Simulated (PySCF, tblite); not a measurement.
# C2H6BFO2: Lewis adducts, part 2 of 4

tblite 0.8.0 and PySCF 2.14.0. Atoms count from 0. The steps go on from the part before.

## Step 11: Single point (C₂H₆BFO₂): wB97X-D3(BJ)/ma-def2-SVP

Geometry: PBE0-D3(BJ)/ma-def2-SVP.

Job settings and geometry (Å):

```
{"job": {"kind": "sp", "xc": "wB97X", "basis": "ma-def2-SVP", "d3": "d3bj", "grid": 2}, "charge": 0, "multiplicity": 1}
C     -2.073269     0.076191     0.553441
O     -1.415646     0.710397    -0.517175
B     -0.099317     0.535051    -0.742618
F      0.442284     1.171976    -1.788468
O      0.660834    -0.249416     0.055396
C      2.040672    -0.447917    -0.142852
H     -1.453842     0.065337     1.463662
H     -3.003222     0.626092     0.754012
H     -2.329017    -0.963816     0.293377
H      2.436124     0.193508    -0.944952
H      2.572723    -0.222292     0.793397
H      2.225546    -1.501253    -0.404070
```

What it wrote:

```text
coarse grid: 10240 points
cycle   1  E = -354.7649005962  dE =  8.346e-01  |g| = 7.877e-01  |ddm| = 3.741e+00
cycle   2  E = -354.7920459732  dE = -2.715e-02  |g| = 7.554e-01  |ddm| = 1.743e+00
cycle   3  E = -354.8867194056  dE = -9.467e-02  |g| = 4.457e-02  |ddm| = 7.398e-01
cycle   4  E = -354.8872277659  dE = -5.084e-04  |g| = 1.756e-02  |ddm| = 9.592e-02
cycle   5  E = -354.8872916057  dE = -6.384e-05  |g| = 8.097e-03  |ddm| = 2.818e-02
cycle   6  E = -354.8873034221  dE = -1.182e-05  |g| = 1.640e-03  |ddm| = 9.030e-03
cycle   7  E = -354.8873041123  dE = -6.902e-07  |g| = 3.958e-04  |ddm| = 3.559e-03
final grid: 99880 points
cycle   8  E = -354.9521428694  dE = -2.967e-05  |g| = 9.052e-03  |ddm| = 3.570e-02
cycle   9  E = -354.9521404112  dE =  2.458e-06  |g| = 1.012e-02  |ddm| = 1.422e-02
cycle  10  E = -354.9521570168  dE = -1.661e-05  |g| = 2.736e-04  |ddm| = 7.806e-03
cycle  11  E = -354.9521570341  dE = -1.725e-08  |g| = 1.695e-04  |ddm| = 7.071e-04
cycle  12  E = -354.9521570403  dE = -6.215e-09  |g| = 3.570e-05  |ddm| = 2.260e-04
converged SCF energy = -354.9521570403
```

Run time: 4.4 s. Hardware: 1 thread of Arm Neoverse V1, shared host; peak memory 0.7 GiB.

## Step 12: Relaxing the molecule with GFN2-xTB

This step treats C₂H₇BFO₂−, `CO[BH-](F)OC`.

Job settings and geometry (Å):

```
{"job": {"kind": "relax", "xc": "GFN2-xTB", "basis": "xTB"}, "charge": -1, "multiplicity": 1}
C     -2.057000     0.070100     0.548200
O     -1.426400     0.719100    -0.540200
B     -0.081900     0.527400    -0.739400
F      0.439800     1.186600    -1.809100
O      0.657600    -0.253300     0.066700
C      2.029700    -0.449600    -0.151600
H     -1.453400     0.071200     1.452700
H     -2.991800     0.635100     0.759000
H     -2.320000    -0.970700     0.292100
H      2.426800     0.190800    -0.939600
H      2.565800    -0.226300     0.786500
H      2.217100    -1.508000    -0.404200
H      0.171200     1.487600    -0.018100
```

What it wrote:

```text
step      E/eV     max force
  0    -602.66048    7.034
  1    -604.33119    4.400
  2    -605.17959    2.014
  3    -605.39163    1.327
  4    -605.55193    1.033
  5    -605.63398    0.638
  6    -605.66224    0.372
  7    -605.67138    0.297
  8    -605.67887    0.207
  9    -605.68235    0.162
 10    -605.68433    0.113
 11    -605.68537    0.097
 12    -605.68607    0.075
 13    -605.68675    0.089
 14    -605.68762    0.098
 15    -605.68867    0.121
 16    -605.68985    0.096
 17    -605.69107    0.099
 18    -605.69239    0.097
 19    -605.69409    0.166
 20    -605.69663    0.216
 21    -605.70019    0.206
 22    -605.70472    0.230
 23    -605.71064    0.287
 24    -605.71749    0.269
 25    -605.72399    0.269
 26    -605.72886    0.204
 27    -605.72859    0.217
 28    -605.73304    0.124
 29    -605.73378    0.093
 30    -605.73482    0.063
 31    -605.73539    0.076
 32    -605.73666    0.112
 33    -605.73785    0.113
 34    -605.73951    0.087
 35    -605.74147    0.103
 36    -605.74386    0.117
 37    -605.74613    0.113
 38    -605.74803    0.120
 39    -605.74971    0.100
 40    -605.75125    0.117
 41    -605.75264    0.113
 42    -605.75360    0.102
 43    -605.75413    0.085
 44    -605.75467    0.056
 45    -605.75514    0.041
 46    -605.75546    0.043
 47    -605.75585    0.052
 48    -605.75622    0.061
 49    -605.75682    0.085
 50    -605.75771    0.092
 51    -605.75893    0.094
 52    -605.76026    0.104
 53    -605.76170    0.107
 54    -605.76340    0.142
 55    -605.76581    0.165
 56    -605.76878    0.144
 57    -605.77153    0.116
 58    -605.77324    0.097
 59    -605.77423    0.093
 60    -605.77386    0.165
 61    -605.77534    0.072
 62    -605.77580    0.054
 63    -605.77609    0.042
 64    -605.77644    0.038
 65    -605.77657    0.035
 66    -605.77688    0.040
 67    -605.77721    0.041
 68    -605.77775    0.064
 69    -605.77831    0.075
 70    -605.77874    0.057
 71    -605.77898    0.040
 72    -605.77911    0.025
 73    -605.77919    0.039
 74    -605.77928    0.021
 75    -605.77936    0.015
 76    -605.77943    0.021
 77    -605.77949    0.025
 78    -605.77958    0.024
 79    -605.77968    0.033
 80    -605.77981    0.034
 81    -605.77994    0.025
 82    -605.78003    0.020
 83    -605.78009    0.019
 84    -605.78014    0.021
 85    -605.78023    0.025
 86    -605.78036    0.035
 87    -605.78052    0.036
 88    -605.78070    0.039
 89    -605.78090    0.035
 90    -605.78114    0.037
 91    -605.78139    0.040
 92    -605.78159    0.029
 93    -605.78171    0.026
 94    -605.78179    0.024
 95    -605.78186    0.021
 96    -605.78192    0.019
 97    -605.78195    0.011
 98    -605.78197    0.008
```

Along the way: (not every step is listed)

```tsv
step	energy from step 0 (eV)	largest force (eV/Å)
0	0.0000	7.0342
1	-1.6707	4.4000
2	-2.5191	2.0139
3	-2.7311	1.3273
4	-2.8914	1.0331
5	-2.9735	0.6380
6	-3.0018	0.3721
7	-3.0109	0.2967
8	-3.0184	0.2072
16	-3.0294	0.0955
24	-3.0570	0.2695
32	-3.0762	0.1115
40	-3.0908	0.1169
48	-3.0957	0.0610
56	-3.1083	0.1436
64	-3.1160	0.0376
72	-3.1186	0.0252
80	-3.1193	0.0341
88	-3.1202	0.0390
93	-3.1212	0.0256
94	-3.1213	0.0240
95	-3.1214	0.0210
96	-3.1214	0.0190
97	-3.1215	0.0110
98	-3.1215	0.0081
```

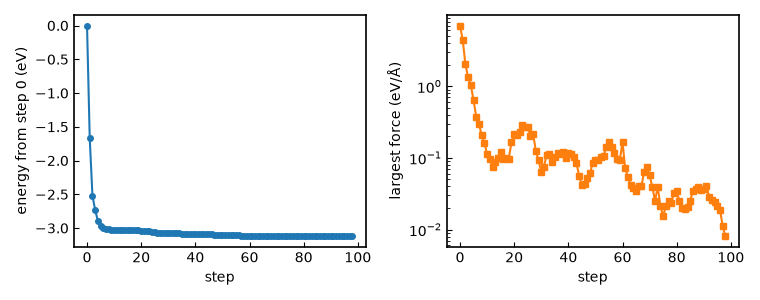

Energy and force, step by step.

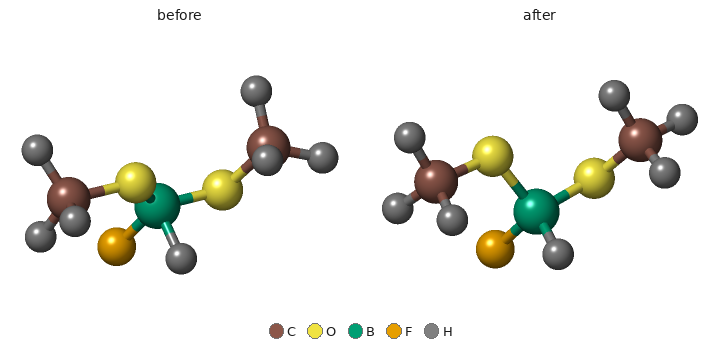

The geometry before (left) and after (right).

Close pairs (by a distance rule), those that changed most:

```tsv
bond	before (Å)	after (Å)	change (Å)
B2–O4	1.344	1.496	+0.152
O1–B2	1.373	1.472	+0.099
B2–F3	1.361	1.421	+0.060
C0–O1	1.415	1.378	-0.038
O4–C5	1.403	1.376	-0.027
C0–H6	1.087	1.106	+0.018
B2–H12	1.227	1.244	+0.017
C0–H7	1.112	1.099	-0.013
```

The end geometry stands in the next job.

## Step 13: Vibrational analysis with GFN2-xTB

Job settings and geometry (Å):

```
{"job": {"kind": "ir", "xc": "GFN2-xTB", "basis": "xTB"}, "charge": -1, "multiplicity": 1}
C     -2.069408     0.115104     0.531314
O     -1.468049     0.689874    -0.566974
B     -0.002992     0.799827    -0.478065
F      0.437943     1.425171    -1.675186
O      0.597088    -0.565534    -0.366149
C      1.971671    -0.580841    -0.302481
H     -1.844982     0.671380     1.460317
H     -3.157381     0.122447     0.375800
H     -1.740474    -0.923892     0.685590
H      2.435747    -0.192153    -1.223699
H      2.351832     0.032808     0.535574
H      2.306872    -1.617469    -0.154438
H      0.359569     1.503412     0.481435
```

What it wrote:

```text
mode    cm-1     km/mol
  1      79.8      6.65
  2      85.4      6.95
  3     136.2      1.51
  4     140.1      0.98
  5     212.5      3.06
  6     235.4      2.39
  7     373.6      4.92
  8     433.2      4.06
  9     484.3      7.62
 10     767.6    249.35
 11     842.0    205.71
 12     860.0    146.12
 13    1075.9    356.20
 14    1086.9    264.07
 15    1116.7    210.31
 16    1119.2     32.33
 17    1149.6     14.83
 18    1152.6     13.30
 19    1177.0     29.99
 20    1181.3     51.62
 21    1410.3     13.35
 22    1417.8     24.10
 23    1485.6      2.22
 24    1490.0      3.29
 25    1520.2      0.30
 26    1522.0      0.71
 27    1983.6    490.55
 28    2760.2     59.67
 29    2764.1    246.89
 30    2820.4    122.61
 31    2836.2    126.43
 32    2866.8    172.06
 33    2873.8     97.76
ZPE 247.988  H(298)-E 271.540  G(298)-E 164.051 kJ/mol  S 360.52 J/(mol K)
```

Which atoms move in the most intense modes:

```tsv
cm⁻¹	km/mol	atoms
768	249.3	B2 65 %, O4 25 %
842	205.7	B2 60 %, O1 23 %
1076	356.2	H12 49 %, O4 12 %, C5 11 %
1087	264.1	H12 70 %, B2 20 %
1117	210.3	H12 33 %, O1 15 %, C0 15 %, C5 11 %
1984	490.6	H12 95 %
2764	246.9	H6 74 %
2867	172.1	H11 74 %, H9 12 %
```

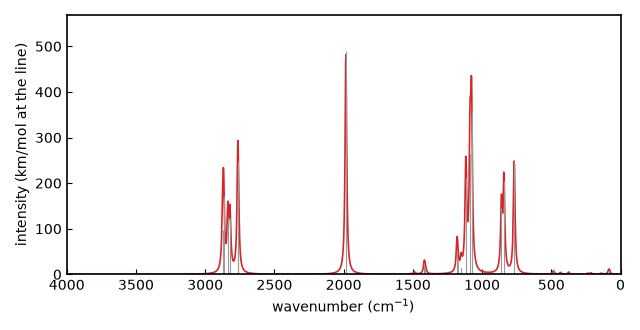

The infrared spectrum from these modes, unscaled. Lines are broadened to a width of 14 cm⁻¹ (Lorentzian).

## Step 14: Optimising the geometry at PBE0-D3(BJ)/ma-def2-SVP

This step treats C2H7BFO2−, `CO[BH-](F)OC`.

The job, as its differences from that of step 13:

```diff
@@ -1,2 +1,2 @@
-{"job": {"kind": "ir", "xc": "GFN2-xTB", "basis": "xTB"}, "charge": -1, "multiplicity": 1}
+{"job": {"xc": "PBE0", "basis": "ma-def2-SVP", "d3": "d3bj", "grid": 1, "kind": "geom"}, "charge": -1, "multiplicity": 1}
 C     -2.069408     0.115104     0.531314
```

What it wrote:

```text
step   0  E = -355.08553042  max force = 0.010947
step   1  E = -355.08666364  max force = 0.008105
step   2  E = -355.08660222  max force = 0.004272
step   3  E = -355.08697473  max force = 0.003238
step   4  E = -355.08703618  max force = 0.001051
step   5  E = -355.08705647  max force = 0.000400
step   6  E = -355.08706368  max force = 0.000425
optimisation converged
```

Wall time 44 s (1 thread of Arm Neoverse V1, shared host); peak memory 0.54 GiB.

Along the way: (the energy doesn't fall at every step)

```tsv
step	energy from step 0 (eV)	largest force component (eV/Å)
0	0.0000	0.5629
1	-0.0308	0.4168
2	-0.0292	0.2197
3	-0.0393	0.1665
4	-0.0410	0.0540
5	-0.0415	0.0206
6	-0.0417	0.0219
```

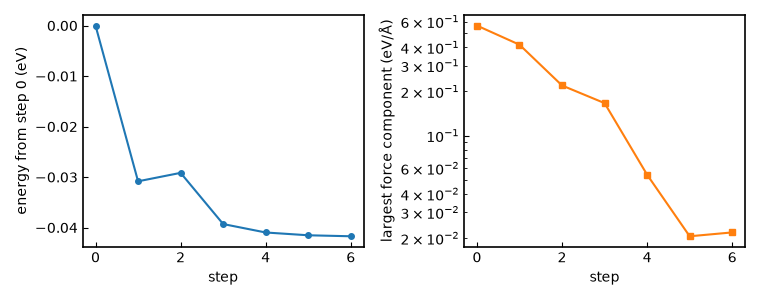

Energy and largest force along the relaxation.

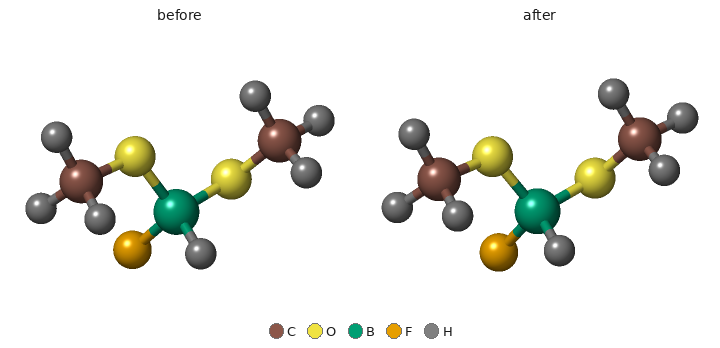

Before and after, at one scale.

Distances of close pairs at the start and the end, largest changes first:

```tsv
bond	before (Å)	after (Å)	change (Å)
B2–H12	1.244	1.269	+0.025
B2–O4	1.496	1.472	-0.024
O1–B2	1.472	1.455	-0.017
C0–H8	1.101	1.111	+0.011
C5–H9	1.102	1.113	+0.011
B2–F3	1.421	1.431	+0.010
C5–H11	1.099	1.109	+0.010
C0–H6	1.106	1.116	+0.010
```

The final coordinates are the input of the step that follows.

```tsv
at the end point	value
point group (found at 0.08 Å tolerance)	C1
rotational constants (GHz, main isotopes)	5.149, 2.624, 1.860
```

## Step 15: Single point (C₂H₇BFO₂−): wB97X-D3(BJ)/ma-def2-SVP

Geometry: PBE0-D3(BJ)/ma-def2-SVP.

Job settings and geometry (Å):

```
{"job": {"kind": "sp", "xc": "wB97X", "basis": "ma-def2-SVP", "d3": "d3bj", "grid": 2}, "charge": -1, "multiplicity": 1}
C     -2.005839     0.089700     0.645454
O     -1.485866     0.706676    -0.466825
B     -0.036924     0.832466    -0.497755
F      0.320979     1.557086    -1.678557
O      0.560110    -0.512727    -0.523650
C      1.929148    -0.571941    -0.432304
H     -1.726057     0.608389     1.592684
H     -3.113029     0.081591     0.588015
H     -1.667955    -0.963686     0.751944
H      2.444738    -0.179653    -1.337206
H      2.322703     0.013464     0.431128
H      2.257424    -1.623119    -0.298658
H      0.397598     1.457820     0.517566
```

What it wrote:

```text
coarse grid: 10856 points
cycle   1  E = -355.3247636178  dE =  5.914e-01  |g| = 9.393e-01  |ddm| = 3.774e+00
cycle   2  E = -355.3211295642  dE =  3.634e-03  |g| = 1.038e+00  |ddm| = 3.122e+00
cycle   3  E = -355.5075928576  dE = -1.865e-01  |g| = 3.939e-02  |ddm| = 1.617e+00
cycle   4  E = -355.5080936356  dE = -5.008e-04  |g| = 2.220e-02  |ddm| = 1.620e-01
cycle   5  E = -355.5081754257  dE = -8.179e-05  |g| = 9.431e-03  |ddm| = 5.128e-02
cycle   6  E = -355.5081924423  dE = -1.702e-05  |g| = 9.393e-04  |ddm| = 2.370e-02
cycle   7  E = -355.5081929072  dE = -4.648e-07  |g| = 3.197e-04  |ddm| = 1.173e-02
final grid: 105248 points
cycle   8  E = -355.5699069009  dE = -3.016e-05  |g| = 7.504e-03  |ddm| = 3.070e-02
cycle   9  E = -355.5699054408  dE =  1.460e-06  |g| = 8.324e-03  |ddm| = 1.235e-02
cycle  10  E = -355.5699167451  dE = -1.130e-05  |g| = 3.040e-04  |ddm| = 7.621e-03
cycle  11  E = -355.5699167783  dE = -3.320e-08  |g| = 1.458e-04  |ddm| = 1.074e-03
cycle  12  E = -355.5699167852  dE = -6.914e-09  |g| = 3.437e-05  |ddm| = 4.179e-04
converged SCF energy = -355.5699167852
```

Wall time 5 s (1 thread of Arm Neoverse V1, shared host); peak memory 0.73 GiB.

## Step 16: Optimising the geometry with GFN2-xTB

This step treats C₂H₆BF₂O₂−, `CO[B-](F)(F)OC`.

Job settings and geometry (Å):

```
{"job": {"kind": "relax", "xc": "GFN2-xTB", "basis": "xTB"}, "charge": -1, "multiplicity": 1}
C     -2.057000     0.070100     0.548200
O     -1.426400     0.719100    -0.540200
B     -0.081900     0.527400    -0.739400
F      0.439800     1.186600    -1.809100
O      0.657600    -0.253300     0.066700
C      2.029700    -0.449600    -0.151600
H     -1.453400     0.071200     1.452700
H     -2.991800     0.635100     0.759000
H     -2.320000    -0.970700     0.292100
H      2.426800     0.190800    -0.939600
H      2.565800    -0.226300     0.786500
H      2.217100    -1.508000    -0.404200
F      0.231900     1.692400     0.134500
```

What it wrote:

```text
step      E/eV     max force
  0    -720.27331    6.267
  1    -721.58046    4.055
  2    -722.26024    1.848
  3    -722.43993    1.137
  4    -722.51119    0.845
  5    -722.57056    0.359
  6    -722.57996    0.287
  7    -722.58539    0.196
  8    -722.58892    0.159
  9    -722.59112    0.102
 10    -722.59210    0.074
 11    -722.59259    0.063
 12    -722.59300    0.068
 13    -722.59352    0.068
 14    -722.59416    0.067
 15    -722.59486    0.074
 16    -722.59558    0.076
 17    -722.59642    0.087
 18    -722.59758    0.104
 19    -722.59915    0.129
 20    -722.60109    0.138
 21    -722.60349    0.127
 22    -722.60660    0.195
 23    -722.61043    0.232
 24    -722.61453    0.203
 25    -722.61768    0.127
 26    -722.61915    0.086
 27    -722.61968    0.075
 28    -722.61998    0.071
 29    -722.62034    0.048
 30    -722.62070    0.041
 31    -722.62109    0.052
 32    -722.62178    0.084
 33    -722.62291    0.098
 34    -722.62445    0.102
 35    -722.62616    0.108
 36    -722.62787    0.101
 37    -722.62942    0.109
 38    -722.63087    0.096
 39    -722.63186    0.080
 40    -722.63242    0.054
 41    -722.63279    0.056
 42    -722.63317    0.082
 43    -722.63359    0.059
 44    -722.63409    0.040
 45    -722.63429    0.043
 46    -722.63472    0.054
 47    -722.63521    0.065
 48    -722.63592    0.080
 49    -722.63668    0.085
 50    -722.63755    0.084
 51    -722.63870    0.093
 52    -722.64028    0.114
 53    -722.64202    0.117
 54    -722.64357    0.102
 55    -722.64475    0.088
 56    -722.64574    0.081
 57    -722.64674    0.107
 58    -722.64651    0.170
 59    -722.64808    0.094
 60    -722.64864    0.066
 61    -722.64966    0.055
 62    -722.65050    0.074
 63    -722.65150    0.084
 64    -722.65260    0.081
 65    -722.65387    0.089
 66    -722.65527    0.108
 67    -722.65645    0.092
 68    -722.65704    0.100
 69    -722.65774    0.052
 70    -722.65810    0.043
 71    -722.65839    0.044
 72    -722.65859    0.042
 73    -722.65881    0.038
 74    -722.65894    0.026
 75    -722.65902    0.028
 76    -722.65907    0.018
 77    -722.65911    0.017
 78    -722.65914    0.015
 79    -722.65918    0.018
 80    -722.65922    0.016
 81    -722.65925    0.021
 82    -722.65931    0.025
 83    -722.65939    0.033
 84    -722.65949    0.038
 85    -722.65957    0.024
 86    -722.65961    0.023
 87    -722.65962    0.013
 88    -722.65966    0.022
 89    -722.65975    0.032
 90    -722.65994    0.038
 91    -722.66011    0.029
 92    -722.66024    0.030
 93    -722.66036    0.026
 94    -722.66044    0.023
 95    -722.66052    0.020
 96    -722.66058    0.011
 97    -722.66059    0.008
```

Along the way: (not every step is listed)

```tsv
step	energy from step 0 (eV)	largest force (eV/Å)
0	0.0000	6.2672
1	-1.3071	4.0555
2	-1.9869	1.8481
3	-2.1666	1.1370
4	-2.2379	0.8447
5	-2.2972	0.3592
6	-2.3066	0.2867
7	-2.3121	0.1958
8	-2.3156	0.1586
16	-2.3223	0.0760
24	-2.3412	0.2034
32	-2.3485	0.0837
40	-2.3591	0.0538
48	-2.3626	0.0796
56	-2.3724	0.0808
64	-2.3793	0.0811
72	-2.3853	0.0419
80	-2.3859	0.0155
88	-2.3863	0.0224
92	-2.3869	0.0301
93	-2.3870	0.0262
94	-2.3871	0.0230
95	-2.3872	0.0202
96	-2.3873	0.0110
97	-2.3873	0.0081
```

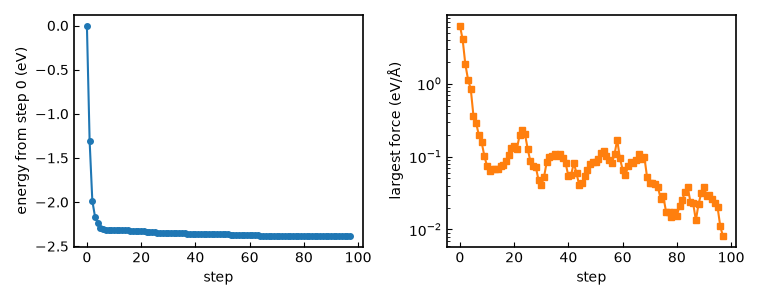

Energy and largest force along the relaxation.

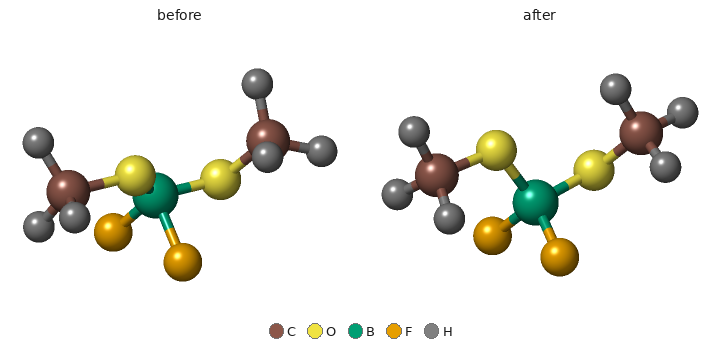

Before and after, at one scale.

Close pairs (by a distance rule), those that changed most:

```tsv
bond	before (Å)	after (Å)	change (Å)
B2–O4	1.344	1.471	+0.127
O1–B2	1.373	1.452	+0.079
B2–F12	1.490	1.434	-0.056
B2–F3	1.361	1.408	+0.047
C0–O1	1.415	1.388	-0.028
O4–C5	1.403	1.388	-0.016
C0–H7	1.112	1.097	-0.015
C0–H6	1.087	1.100	+0.013
```

The end geometry stands in the next job.

## Step 17: Infrared spectrum with GFN2-xTB

Job settings and geometry (Å):

```
{"job": {"kind": "ir", "xc": "GFN2-xTB", "basis": "xTB"}, "charge": -1, "multiplicity": 1}
C     -2.075923     0.107839     0.533079
O     -1.451608     0.726984    -0.540691
B     -0.003809     0.805562    -0.471827
F      0.456430     1.425292    -1.649076
O      0.594092    -0.526187    -0.294628
C      1.981019    -0.567505    -0.299587
H     -1.858115     0.623824     1.480230
H     -3.158176     0.135472     0.355382
H     -1.754040    -0.937509     0.637177
H      2.392989    -0.241123    -1.266104
H      2.408846     0.079102     0.480584
H      2.292252    -1.603376    -0.112768
F      0.414183     1.656556     0.603844
```

What it wrote:

```text
mode    cm-1     km/mol
  1      75.0      7.24
  2      81.4      6.08
  3     119.5      1.43
  4     123.9      1.50
  5     168.0      4.83
  6     224.7      2.02
  7     330.7      3.48
  8     334.2      8.84
  9     428.3      8.23
 10     452.6      4.42
 11     510.6      2.27
 12     645.4      1.30
 13     825.2    459.18
 14     898.3    479.36
 15     952.7    345.62
 16    1092.5    268.50
 17    1112.9     72.94
 18    1146.5      2.93
 19    1149.7      2.46
 20    1175.4     22.88
 21    1180.9     40.71
 22    1405.7      8.53
 23    1413.7     14.30
 24    1483.1      1.54
 25    1487.6      2.23
 26    1511.7      0.01
 27    1513.3      0.02
 28    2832.5     47.59
 29    2833.9    153.93
 30    2859.8    107.63
 31    2866.7    115.55
 32    2890.3    139.72
 33    2895.9     77.55
ZPE 233.406  H(298)-E 259.256  G(298)-E 146.347 kJ/mol  S 378.70 J/(mol K)
```

The strongest bands and the atoms that carry them (share of the mass-weighted mode):

```tsv
cm⁻¹	km/mol	atoms
825	459.2	B2 81 %
898	479.4	B2 79 %
953	345.6	B2 80 %, F3 11 %
1092	268.5	C5 33 %, O4 33 %, O1 12 %, C0 12 %
2834	153.9	H6 61 %, H8 19 %
2860	107.6	H10 41 %, H9 27 %, H11 24 %
2867	115.5	H8 57 %, H7 21 %, H6 14 %
2890	139.7	H11 65 %, H10 14 %, H9 13 %
```

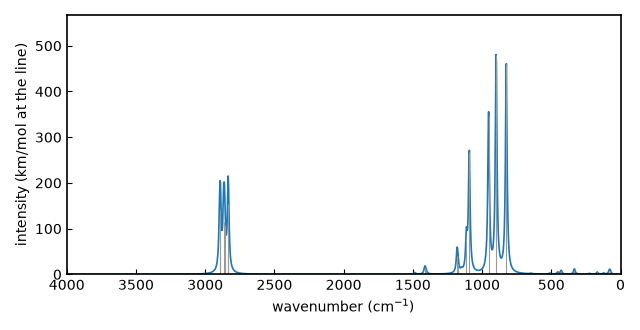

The infrared spectrum from these modes, unscaled. Lines are broadened to a width of 14 cm⁻¹ (Lorentzian).

(Continued in part 3 of 4.)
